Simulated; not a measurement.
## Electronic structure of H$_{12}$Si$_{5}$ in real space

Input

```
crystal:
  periodic: [false, false, false]
  atoms:
    - { symbol: Si, position_ang: [-2.062653, 1.128762, -2.655578] }
    - { symbol: Si, position_ang: [-1.796012, -0.021877, -0.764132] }
    - { symbol: Si, position_ang: [0.321611, 0.144109, -0.085343] }
    - { symbol: Si, position_ang: [-2.29625, -2.165433, -1.121286] }
    - { symbol: Si, position_ang: [-3.146759, 0.805056, 0.805676] }
    - { symbol: H, position_ang: [-1.731501, 2.540603, -2.413866] }
    - { symbol: H, position_ang: [-1.169908, 0.579144, -3.686263] }
    - { symbol: H, position_ang: [-3.460123, 1.015582, -3.097909] }
    - { symbol: H, position_ang: [0.491088, -0.61619, 1.161495] }
    - { symbol: H, position_ang: [0.645339, 1.559015, 0.148374] }
    - { symbol: H, position_ang: [1.206942, -0.402451, -1.12402] }
    - { symbol: H, position_ang: [-2.118628, -2.918553, 0.128771] }
    - { symbol: H, position_ang: [-1.402775, -2.704803, -2.156741] }
    - { symbol: H, position_ang: [-3.692991, -2.268369, -1.568391] }
    - { symbol: H, position_ang: [-4.540856, 0.692874, 0.352583] }
    - { symbol: H, position_ang: [-2.966489, 0.042703, 2.049744] }
    - { symbol: H, position_ang: [-2.812247, 2.217908, 1.036624] }
basis:
  gaussian: { orbitals: def2-SVP }
hamiltonian:
  xc: hf
relax:
  f_tol: 0.004
  max_steps: 200
output:
  orbitals: {}
```

Command:

```sh
dft run input.yaml --threads 4 --pin off --max-ram 10240MiB --backend cpu --events-out ev --progress --plain --runs-dir out
```

The fields are those of the relaxed geometry.

The calculation used an electronic-structure code, Hartree-Fock, Gaussian basis def2-SVP.

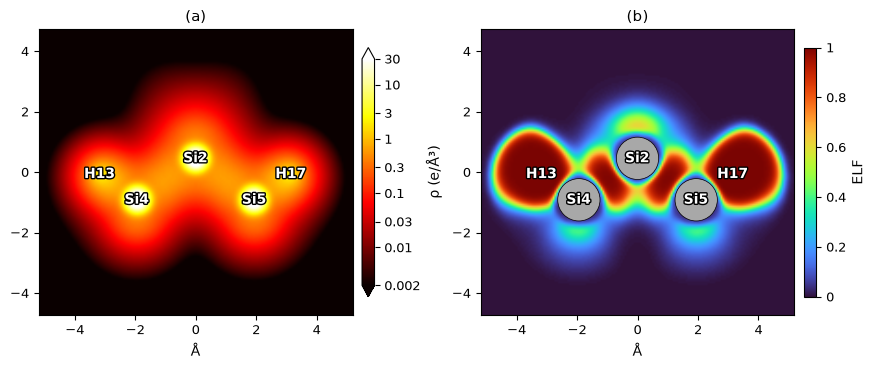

Figure 1. (a) electron density; (b) ELF on the plane of atoms Si2, Si4 and H13. Grey discs cover the atomic cores in the ELF map.

Q: Describe what can be read from this map.

A: The plane passes through Si and H nuclei.
Si–Si (2.38 Å): ρ at the midpoint is about 0.63 e/Å³; the ELF peaks at about 1 between the atoms: a covalent bond.
Si–H (1.48 Å): the density is about 0.77 e/Å³ at the midpoint; the ELF climbs to about 1 towards the hydrogen, as it does in any bond to H.

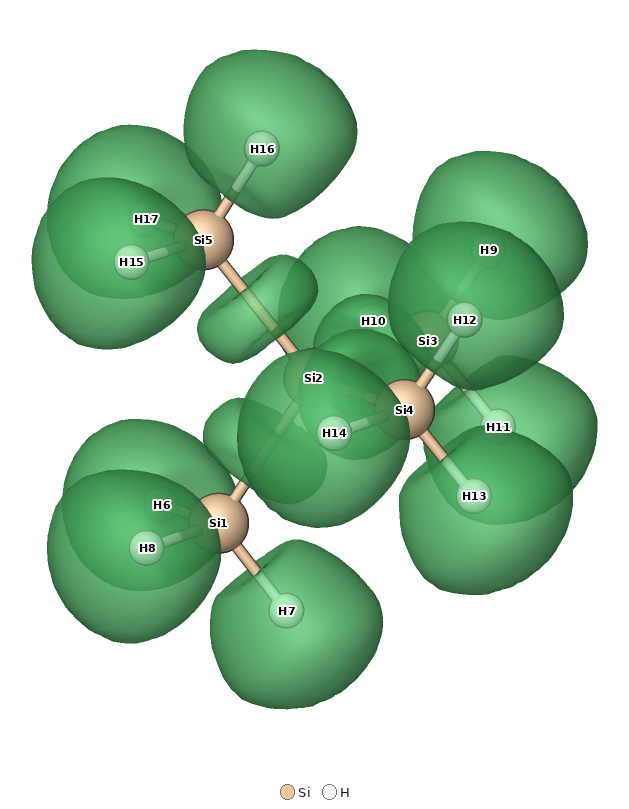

Figure 2. Isosurface of the ELF at 0.75 (green), seen at an oblique angle. Only the valence region is drawn (cores and ρ < 0.01 e/Å³ removed).

Q: Where are the electrons localised?

A: The ELF exceeds this value in four regions between bonded Si–Si atoms (shared pairs) and twelve regions around hydrogen nuclei.

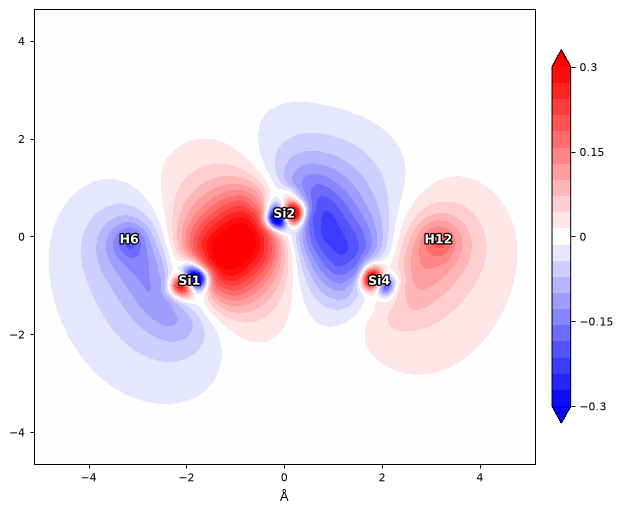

Figure 3. The HOMO on the plane of atoms Si1, Si2 and Si4 (values in Å⁻³ᐟ²; the overall sign is arbitrary).

Q: Where does this orbital lie, and at what energy?

A: Its weight (Hirshfeld) is mainly on Si2 (about 35 %), Si1 (about 15 %), Si5 (about 10 %), Si3 (about 10 %) and Si4 (about 10 %). It is one of a degenerate set, so its orientation is arbitrary. Its energy is −10.44 eV.

Time and hardware: the run behind this (17 atoms in its input) took 9.1 s of wall time on 4 threads of Intel Xeon Platinum 8488C (Sapphire Rapids), with a peak memory of 0.46 GiB. The host was shared, and the program was a development build.
